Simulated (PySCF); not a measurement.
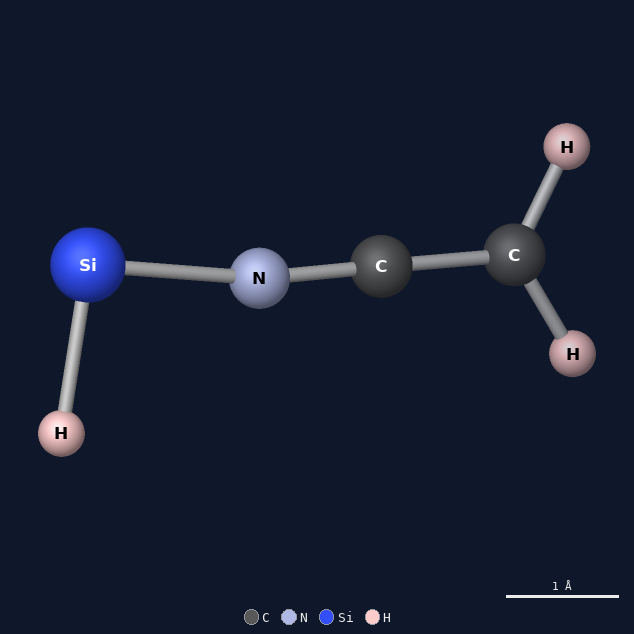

Simulated data, not a measurement (program: PySCF).

Describe the molecule.

The molecule is C₂H₃NSi. All atoms lie on one plane. Coordination, clear cases only: 1 C trigonal planar; 1 C linear; 1 Si bent.

Time and hardware: the PBE0-D4/def2-TZVP run behind this (7 atoms in its input) took 39 s on 2 threads of AMD EPYC 7B13. The host was shared, so the time is rough.
